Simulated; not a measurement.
Frequency calculation, with input and output: GaSiH₄F

System: GaSiH₄F, SMILES [F][GaH][SiH3].
Method: HF/6-31G*, RHF.

The geometry was optimised with HF/6-31G*. Figures and captions count atoms from 1; the log counts them from 0 in places.

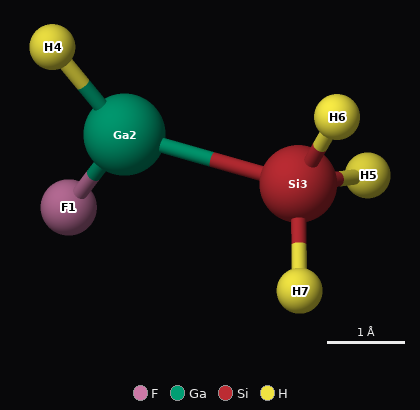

**Figure 1.** The structure (ball-and-stick view, seen at a tilt; atoms are numbered from 1 in the order of the input). Sticks mark near contacts. Bond lengths as drawn: F–Ga 1.75 Å, Ga–H 1.58 Å, Ga–Si 2.45 Å and H–Si 1.48 Å.

## Key numbers

```tsv
quantity	value
outcome	converged
total energy	−2313.679363 hartree
basis functions	77
largest force	0.002 eV/Å
zero-point energy	0.035396 hartree
dipole moment	2.27 D
wavenumbers, lowest and highest	32 and 2368 cm⁻¹
hardware	1 thread of Arm Neoverse V2, 24 GiB of memory available, shared host
wall time	49 s
peak memory	0.14 GiB
```

## Input file
```yaml
crystal:
  periodic: [false, false, false]
  atoms:
    - symbol: F
      position_ang: [0.190952, -2.183471, 1.409767]
    - symbol: Ga
      position_ang: [0.026543, -0.450150, 1.286516]
    - symbol: Si
      position_ang: [-0.030453, 0.451218, -0.987790]
    - symbol: H
      position_ang: [-0.060124, 0.266684, 2.688955]
    - symbol: H
      position_ang: [-1.173139, -0.116587, -1.732645]
    - symbol: H
      position_ang: [-0.170408, 1.922001, -0.961888]
    - symbol: H
      position_ang: [1.216629, 0.110205, -1.702915]
basis:
  gaussian: {orbitals: "6-31G*"}
magnetization: {spin_polarized: false}
hamiltonian: {xc: hf}
phonons: {temperatures: {t_min: 298.15, t_max: 298.15, t_step: 1}}
```

Launch command:
```bash
dft run in.yaml --threads 1 --pin off --max-ram 3480MiB --events-out events.jsonl --progress --plain --runs-dir runs
```

## Output
```
Functional definition: HF
  name "HF"
  exchange = exact_x
  correlation = 0
794 factors; integrals over basis functions are off by at most 7.8e-4 eV
mean field evaluation 1: about -62956.0374 eV, gradient 3.1e1 eV
mean field evaluation 2: about -62956.0840 eV, gradient 3.1e1 eV
mean field evaluation 4: about -62958.3861 eV, gradient 2.3e0 eV
mean field evaluation 8: about -62958.4226 eV, gradient 2.5e-1 eV
mean field -62958.42278249 eV, -2313.6793625048 hartree, gradient 1.9e-5 eV, S^2 0.000000; 0 other end points of the search recorded, 0 dependent functions left out
the calculation of the forces begins
reference -62958.42278249 eV, -2313.6793625048 hartree; 29, 29 occupied and 48, 48 virtual orbitals, 794 factors
these checks for a lower state are left out or cut short: stability, starts, cluster_reference, orbital_swaps, neighbouring_geometries, increment
794 factors; integrals over basis functions are off by at most 7.8e-4 eV
mean field evaluation 16: about -62958.4228 eV, gradient 1.6e-5 eV
mean field -62958.42277988 eV, -2313.6793624090 hartree, gradient 1.2e-6 eV, S^2 0.000000; 0 other end points of the search recorded, 0 dependent functions left out
[... from here on the field's lines of each further geometry are left out, up to the last ...]
the calculation of the forces begins
reference -62958.42276324 eV, -2313.6793617972 hartree; 29, 29 occupied and 48, 48 virtual orbitals, 794 factors
these checks for a lower state are left out or cut short: stability, starts, cluster_reference, orbital_swaps, neighbouring_geometries, increment
794 factors; integrals over basis functions are off by at most 7.8e-4 eV
mean field -62958.42276299 eV, -2313.6793617882 hartree, gradient 2.7e-6 eV, S^2 0.000000; 0 other end points of the search recorded, 0 dependent functions left out
the calculation of the forces begins
reference -62958.42276299 eV, -2313.6793617882 hartree; 29, 29 occupied and 48, 48 virtual orbitals, 794 factors
Total energy: -62958.42278249 eV, -2313.6793625048 hartree
Atom 0 at     0.190952    -2.183471     1.409767 Å, force    -0.000235     0.001581    -0.000027 eV/Å
Atom 1 at     0.026543    -0.450150     1.286516 Å, force     0.000498    -0.001507     0.000812 eV/Å
Atom 2 at    -0.030453     0.451218    -0.987790 Å, force    -0.000392     0.000097    -0.000346 eV/Å
Atom 3 at    -0.060124     0.266684     2.688955 Å, force    -0.000073    -0.000256    -0.000404 eV/Å
Atom 4 at    -1.173139    -0.116587    -1.732645 Å, force     0.000052    -0.000017    -0.000089 eV/Å
Atom 5 at    -0.170408     1.922001    -0.961888 Å, force     0.000076     0.000129     0.000007 eV/Å
Atom 6 at     1.216629     0.110205    -1.702915 Å, force     0.000074    -0.000027     0.000048 eV/Å
Dipole moment:    -0.043074     0.461910    -0.089554 e Å
Vibrations: 31.76 132.90 343.59 381.47 529.15 558.74 684.74 718.95 977.61 1028.45 1034.56 2011.65 2367.18 2367.97 2368.49 cm⁻¹, zero-point energy 0.963184 eV
```

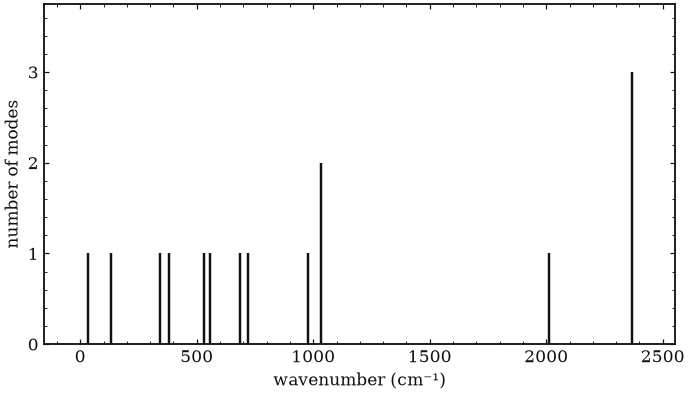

**Figure 2.** Harmonic vibrational wavenumbers from the force constants; neighbouring modes closer than 11 cm⁻¹ are counted in one stick. 15 modes from 32 to 2368 cm⁻¹, none imaginary.

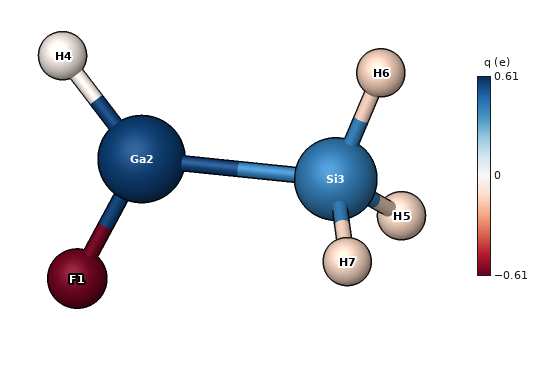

**Figure 3.** Mulliken charges, as the colour of each atom (ball-and-stick view, seen at a tilt; atoms are numbered from 1 in the order of the input; Mulliken charges depend strongly on the basis). By element: F −0.58, Ga +0.57, Si +0.42 and H −0.13 to −0.03 e.
